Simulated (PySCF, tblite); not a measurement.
**C6H9PSe: geometry, infrared bands and NMR shifts**

Aim: predict the infrared bands and NMR shifts of C6H9PSe (`CC#C[P@@]1(=[Se])C[C@H]1C`).

Programs: tblite 0.8.0 and PySCF 2.14.0, with density-fitted response routines of our own. Each step states its level of theory. These are calculated values for one molecule in the gas phase, unless marked as measured. Atoms are numbered from 0 throughout.

**1. The molecule as given**

17 atoms, charge 0, multiplicity 1; geometry from: force field or distance geometry start.

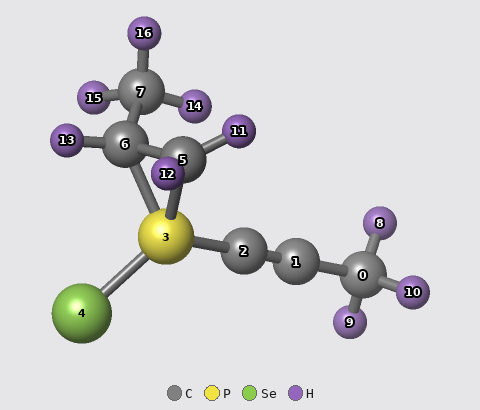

The starting geometry (carbon grey, phosphorus yellow, selenium green, hydrogen purple), atoms numbered; sticks join atoms by distance.

**2. Relaxing the molecule with GFN2-xTB**

Job settings and geometry (Å):

```
{"job": {"kind": "relax", "xc": "GFN2-xTB", "basis": "xTB"}, "charge": 0, "multiplicity": 1}
C      3.467000     0.678600     0.323400
C      2.116500     0.306100    -0.191300
C      1.044900    -0.031300    -0.594700
P     -0.544100    -0.531100    -1.217300
Se    -0.970600    -0.058800    -3.129900
C     -1.443600    -1.640800    -0.056500
C     -2.005900    -0.262300    -0.223100
C     -1.865600     0.790100     0.848100
H      3.413700     1.159800     1.310300
H      3.956800     1.308300    -0.429000
H      4.100700    -0.226000     0.439300
H     -0.887000    -1.824400     0.897400
H     -1.884000    -2.524600    -0.522800
H     -2.983400    -0.269200    -0.744800
H     -0.822900     0.880300     1.168300
H     -2.198300     1.771100     0.413100
H     -2.501200     0.486200     1.699300
```

Launch:

```console
$ OMP_NUM_THREADS=1 python probes_run.py task.json out
```

One launch serves the whole session: the jobs run in the order shown.

Standard output:

```text
step      E/eV     max force
  0    -626.63207    2.962
  1    -626.74141    5.007
  2    -626.92310    1.141
  3    -626.98659    0.838
  4    -627.07445    0.622
  5    -627.11428    0.498
  6    -627.14436    0.406
  7    -627.16447    0.422
  8    -627.18800    0.409
  9    -627.21630    0.429
 10    -627.24731    0.448
 11    -627.27285    0.341
 12    -627.28909    0.353
 13    -627.30174    0.314
 14    -627.31451    0.318
 15    -627.32487    0.281
 16    -627.33239    0.191
 17    -627.33861    0.197
 18    -627.34538    0.200
 19    -627.35346    0.270
 20    -627.36074    0.247
 21    -627.36500    0.124
 22    -627.36718    0.106
 23    -627.36925    0.113
 24    -627.37226    0.175
 25    -627.37577    0.187
 26    -627.37878    0.125
 27    -627.38089    0.115
 28    -627.38260    0.114
 29    -627.38423    0.109
 30    -627.38578    0.098
 31    -627.38711    0.106
 32    -627.38815    0.088
 33    -627.38892    0.065
 34    -627.38942    0.046
 35    -627.38970    0.037
 36    -627.38989    0.039
 37    -627.39007    0.047
 38    -627.39027    0.045
 39    -627.39050    0.041
 40    -627.39076    0.042
 41    -627.39102    0.043
 42    -627.39125    0.049
 43    -627.39146    0.047
 44    -627.39169    0.038
 45    -627.39195    0.044
 46    -627.39222    0.037
 47    -627.39245    0.045
 48    -627.39265    0.042
 49    -627.39285    0.038
 50    -627.39314    0.050
 51    -627.39353    0.052
 52    -627.39393    0.054
 53    -627.39425    0.044
 54    -627.39453    0.047
 55    -627.39488    0.053
 56    -627.39531    0.056
 57    -627.39578    0.055
 58    -627.39619    0.046
 59    -627.39655    0.048
 60    -627.39687    0.037
 61    -627.39713    0.037
 62    -627.39733    0.033
 63    -627.39746    0.025
 64    -627.39756    0.020
 65    -627.39765    0.020
 66    -627.39774    0.027
 67    -627.39781    0.025
 68    -627.39785    0.017
 69    -627.39787    0.013
 70    -627.39790    0.015
 71    -627.39795    0.018
 72    -627.39799    0.019
 73    -627.39802    0.011
 74    -627.39805    0.010
```

Step by step: (not every step is listed)

```
step  energy from step 0 (eV)  largest force (eV/Å)
   0                   0.0000                2.9615
   1                  -0.1093                5.0075
   2                  -0.2910                1.1413
   3                  -0.3545                0.8382
   4                  -0.4424                0.6215
   5                  -0.4822                0.4981
   6                  -0.5123                0.4061
   7                  -0.5324                0.4223
   8                  -0.5559                0.4094
  14                  -0.6824                0.3182
  20                  -0.7287                0.2470
  26                  -0.7467                0.1253
  32                  -0.7561                0.0881
  38                  -0.7582                0.0453
  44                  -0.7596                0.0378
  50                  -0.7611                0.0502
  56                  -0.7632                0.0562
  62                  -0.7653                0.0332
  68                  -0.7658                0.0175
  69                  -0.7658                0.0135
  70                  -0.7658                0.0149
  71                  -0.7659                0.0180
  72                  -0.7659                0.0191
  73                  -0.7659                0.0114
  74                  -0.7660                0.0095
```

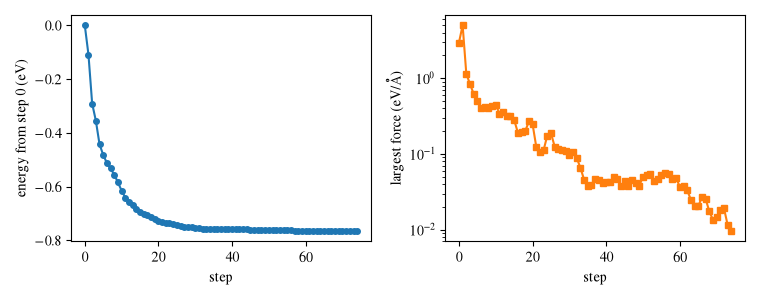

Energy and force, step by step.

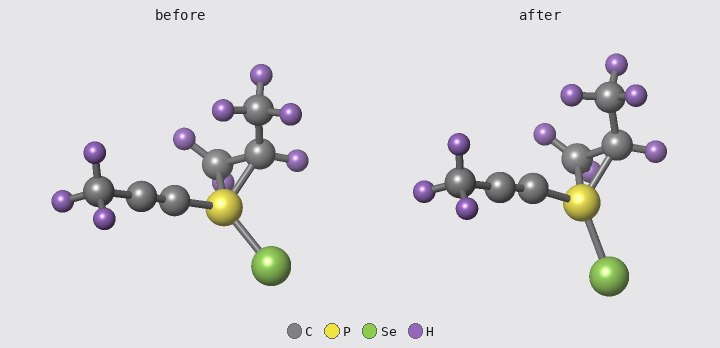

Before and after, at one scale.

Distances of close pairs at the start and the end, largest changes first:

```
  bond  before (Å)  after (Å)  change (Å)
P3–Se4       2.016      2.098      +0.082
 C0–C1       1.492      1.440      -0.052
 P3–C6       1.788      1.834      +0.046
 C5–C6       1.498      1.539      +0.041
C5–H11       1.120      1.082      -0.037
C7–H15       1.124      1.088      -0.035
 C2–P3       1.778      1.750      -0.028
C0–H10       1.111      1.090      -0.021
```

The final coordinates are the input of the step that follows.

**3. Infrared spectrum with GFN2-xTB**

Job settings and geometry (Å):

```
{"job": {"kind": "ir", "xc": "GFN2-xTB", "basis": "xTB"}, "charge": 0, "multiplicity": 1}
C      3.363197     0.729691     0.278998
C      2.070480     0.316981    -0.202900
C      0.961162    -0.033545    -0.524780
P     -0.518793    -0.517052    -1.323707
Se    -0.586549    -0.718460    -3.410602
C     -1.447493    -1.573347    -0.160444
C     -1.934507    -0.114882    -0.229886
C     -1.790157     0.739980     1.001025
H      3.263590     1.252628     1.229833
H      3.823872     1.397432    -0.448289
H      4.003715    -0.140964     0.415997
H     -0.972127    -1.875530     0.763860
H     -2.099185    -2.328137    -0.582724
H     -2.874732     0.017656    -0.759633
H     -0.787387     0.648687     1.414441
H     -1.974099     1.787487     0.770827
H     -2.507984     0.423405     1.758073
```

Standard output:

```text
mode    cm-1     km/mol
  1     -37.1      0.01
  2      51.3      1.23
  3      75.4      0.59
  4      98.0      1.10
  5     126.6      2.60
  6     181.0      0.27
  7     204.4      4.43
  8     241.0      8.71
  9     266.5      6.87
 10     291.9      1.72
 11     318.2      6.53
 12     373.1      5.36
 13     399.0      4.62
 14     602.2     68.46
 15     671.9     17.33
 16     700.8     67.70
 17     766.0     63.37
 18     885.3     35.96
 19     933.9     21.75
 20     970.4     20.99
 21    1000.3      2.55
 22    1010.2      9.33
 23    1012.4      8.10
 24    1083.4     29.38
 25    1106.2      2.36
 26    1127.9      7.81
 27    1156.0      7.97
 28    1289.1      2.59
 29    1379.4      5.75
 30    1383.5      3.34
 31    1408.1      3.23
 32    1435.0      8.58
 33    1436.8     10.19
 34    1482.9      3.56
 35    1487.3      3.91
 36    2299.1    179.57
 37    2994.1      7.42
 38    3001.2     33.70
 39    3007.3     10.85
 40    3009.8      8.38
 41    3015.2     10.30
 42    3027.2     15.60
 43    3033.2     13.79
 44    3038.0      5.05
 45    3060.0     10.94
```

The strongest bands and the atoms that carry them (share of the mass-weighted mode):

```
cm⁻¹  km/mol                                  atoms
 602    68.5                       P3 51 %, C0 17 %
 701    67.7              P3 50 %, C5 21 %, C6 17 %
 766    63.4            H11 35 %, H12 29 %, C5 17 %
 885    36.0           H11 31 %, H12 27 %, H13 16 %
 934    21.8   H15 23 %, C5 22 %, C7 14 %, H14 10 %
1083    29.4  H16 25 %, C6 22 %, H13 15 %, H15 15 %
2299   179.6                       C1 54 %, C2 45 %
3001    33.7                               H16 90 %
```

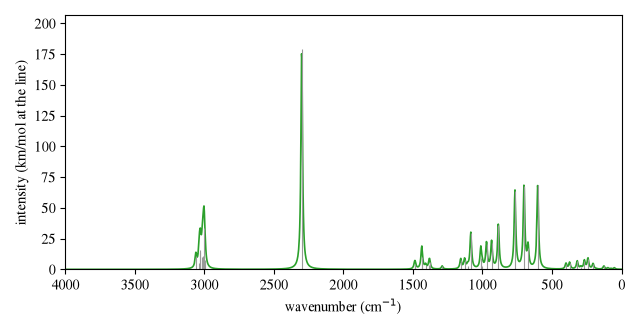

The infrared spectrum from these modes, unscaled. Lines are broadened to a width of 14 cm⁻¹ (Lorentzian).

**4. Shielding tensors: PBE0/pcSseg-1**

Same as in step 3 but for these lines:

```diff
@@ -1,2 +1,2 @@
-{"job": {"kind": "ir", "xc": "GFN2-xTB", "basis": "xTB"}, "charge": 0, "multiplicity": 1}
+{"job": {"kind": "nmr", "xc": "PBE0", "basis": "pcSseg-1"}, "charge": 0, "multiplicity": 1}
 C      3.363197     0.729691     0.278998
```

With the program's defaults for keys left out, this is: GIAO PBE0/pcSseg-1 NMR shielding, non-relativistic, gas phase.

Standard output:

```text
coarse grid: 67072 points
cycle   1  E = -2975.8284384797  dE =  1.841e-01  |g| = 7.608e-01  |ddm| = 4.453e+00
cycle   2  E = -2975.8277418472  dE =  6.966e-04  |g| = 5.332e-01  |ddm| = 1.335e+00
cycle   3  E = -2975.8816185559  dE = -5.388e-02  |g| = 2.127e-01  |ddm| = 9.768e-01
cycle   4  E = -2975.8930892357  dE = -1.147e-02  |g| = 6.471e-02  |ddm| = 3.776e-01
cycle   5  E = -2975.8937485131  dE = -6.593e-04  |g| = 3.560e-02  |ddm| = 1.007e-01
cycle   6  E = -2975.8940647718  dE = -3.163e-04  |g| = 5.702e-03  |ddm| = 3.289e-02
cycle   7  E = -2975.8940731922  dE = -8.420e-06  |g| = 1.801e-03  |ddm| = 1.086e-02
final grid: 140600 points
cycle   8  E = -2975.8940693260  dE =  1.606e-06  |g| = 3.113e-03  |ddm| = 9.495e-03
cycle   9  E = -2975.8940641164  dE =  5.210e-06  |g| = 5.445e-03  |ddm| = 1.273e-02
cycle  10  E = -2975.8940720765  dE = -7.960e-06  |g| = 3.661e-04  |ddm| = 7.562e-03
cycle  11  E = -2975.8940721099  dE = -3.338e-08  |g| = 1.218e-04  |ddm| = 5.241e-04
cycle  12  E = -2975.8940721133  dE = -3.443e-09  |g| = 2.635e-05  |ddm| = 1.275e-04
cycle  13  E = -2975.8940721135  dE = -2.001e-10  |g| = 2.221e-06  |ddm| = 4.178e-05
converged SCF energy = -2975.8940721135

GIAO shielding tensors (ppm)
atom      isotropic    diamagn.    paramagn.     s11        s22        s33       span
  0 C      180.971     254.224     -73.254    171.570    172.813    198.529     26.958
  1 C       72.301     272.580    -200.279    -21.041     -6.126    244.071    265.112
  2 C      108.964     264.024    -155.060     15.824     33.168    277.898    262.074
  3 P      425.109     963.530    -538.421    231.443    325.271    718.613    487.170
  4 Se    2164.683    2998.905    -834.222   1632.313   1976.936   2884.800   1252.487
  5 C      158.474     259.339    -100.865    125.016    159.450    190.957     65.941
  6 C      154.705     260.023    -105.318    112.625    164.684    186.806     74.181
  7 C      167.989     246.882     -78.894    156.973    158.893    188.100     31.128
  8 H       29.613      30.794      -1.181     24.184     28.102     36.554     12.370
  9 H       29.472      26.895       2.578     24.266     27.825     36.326     12.060
 10 H       29.518      27.732       1.786     24.237     27.781     36.535     12.298
 11 H       30.673      32.960      -2.287     25.948     28.387     37.682     11.733
 12 H       30.226      31.002      -0.777     25.623     27.234     37.820     12.196
 13 H       29.934      31.823      -1.889     24.137     28.992     36.674     12.537
 14 H       30.758      31.706      -0.948     25.300     31.305     35.668     10.367
 15 H       29.905      29.918      -0.013     25.303     27.108     37.304     12.002
 16 H       30.136      28.703       1.433     25.132     27.279     37.998     12.866
```

Wall time 41 s (1 thread of Arm Neoverse V1, shared host); peak memory 1 GiB.

Shifts follow as δ = σ(reference) − σ, with reference shieldings (ppm) from runs at the same level and on the same kind of geometry: 1H TMS 31.72, 13C TMS 186.9, 31P H3PO4 318.4, 77Se Me2Se 1758. The references are single molecules in the gas phase, so shifts against H2O, NH3, PH3, H3PO4 or CFCl3 are not on the usual liquid scales and can be off by tens of ppm. Atoms listed in one row are averaged.

```
        atoms                                         environment  σ (ppm)  δ (ppm)
           C1                                       alkyne carbon     72.3    114.6
           C2                                       alkyne carbon    109.0     78.0
           C6                          three-membered-ring carbon    154.7     32.2
           C5                          three-membered-ring carbon    158.5     28.5
           C7                                       methyl carbon    168.0     18.9
           C0                           propargylic methyl carbon    181.0      6.0
  H8, H9, H10             hydrogen on a propargylic methyl carbon    29.53     2.18
          H13            hydrogen on a three-membered-ring carbon    29.93     1.78
          H12            hydrogen on a three-membered-ring carbon    30.23     1.49
H14, H15, H16                         hydrogen on a methyl carbon    30.27     1.45
          H11            hydrogen on a three-membered-ring carbon    30.67     1.04
           P3  phosphorus bonded to 3 C, Se, in a 3-membered ring    425.1   -106.7
          Se4                                selenium bonded to P     2165     -406
```

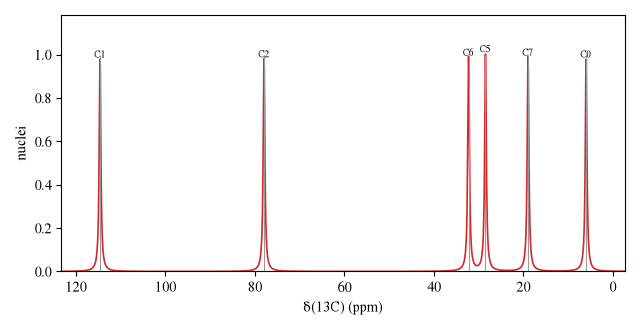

13C lines at the computed shifts, without couplings. Lines are broadened to a width of 0.43 ppm (Lorentzian).

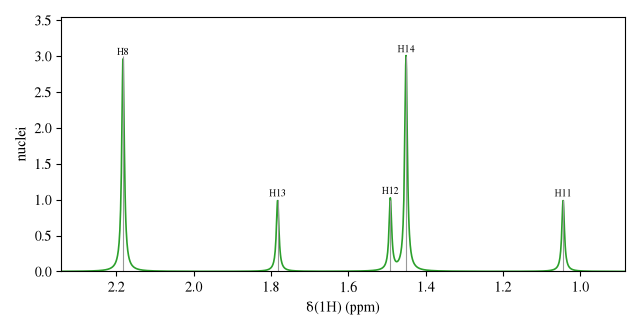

1H lines at the computed shifts, without couplings. Lines are broadened to a width of 0.01 ppm (Lorentzian).

Charges from the same density, by scheme (e):

```
atoms  Mulliken    IAO  Hirshfeld  ESP fit
   C0     -0.17  -0.44      -0.09    -0.51
   C1     -0.23   0.04       0.01     0.05
   C2     -0.22  -0.36      -0.13     0.00
   P3      0.60   0.95       0.29    -0.13
  Se4     -0.40  -0.49      -0.30    -0.23
   C5     -0.30  -0.48      -0.12    -0.20
   C6     -0.44  -0.29      -0.05     0.13
   C7     -0.18  -0.42      -0.11    -0.35
```

Hirshfeld charges:

C0 -0.09; C1 0.01; C2 -0.13; P3 0.29; Se4 -0.30; C5 -0.12; C6 -0.05; C7 -0.11; H8 0.07; H9 0.07; H10 0.07; H11 0.05; H12 0.06; H13 0.06; H14 0.04; H15 0.05; H16 0.05

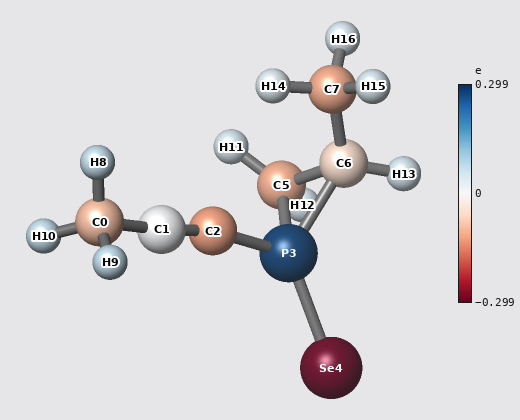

Hirshfeld charges, as colours on the atoms.

Mayer bond orders: C0–C1 1.21, C1–C2 2.60, C2–P3 0.95, P3–Se4 1.55, P3–C5 0.88, C5–C6 0.88, C6–C7 1.03, C6–P3 0.85.

Ring of atoms P3, C5, C6: NICS(0) -28.9, NICS(1) -7.6, NICS(1)zz -14.7 ppm (means of both faces).

In rings of three or four atoms NICS is ruled by the nearby σ bonds, so it says little on aromaticity.

**5. What came out**

| quantity | value |
| --- | --- |
| strongest single infrared mode (GFN2-xTB) | 2299 cm⁻¹, 180 km/mol |
| zero-point energy (GFN2-xTB) | 80.7 kcal/mol |
| 13C shifts against TMS (PBE0/pcSseg-1) | 114.6, 78.0, 32.2, 28.5, 18.9, 6.0 ppm |
| 1H shifts against TMS (PBE0/pcSseg-1, means over atoms taken as alike) | 2.18, 1.78, 1.49, 1.45, 1.04 ppm |
| 31P shifts against H3PO4 (PBE0/pcSseg-1) | -106.7 ppm |
| 77Se shifts against Me2Se (PBE0/pcSseg-1) | -406 ppm |

What this shows: The optimisation took 74 steps and gained 0.766 eV; among the close pairs (by a distance rule), P3–Se4 changed most, from 2.016 to 2.098 Å. The lowest mode is imaginary (37i cm⁻¹), so the xTB geometry is not a minimum. The strongest single mode, at 2299 cm⁻¹, moves mainly C1 and C2. Unscaled tight-binding wavenumbers are off by several per cent, some by more. Its intensities can rank the bands wrongly. At PBE0/pcSseg-1: The widest tensor belongs to Se4: span 1252 ppm, with a paramagnetic part of -834 ppm. Spin-orbit coupling is left out, which matters for shieldings and couplings at and beside the heavy atoms.
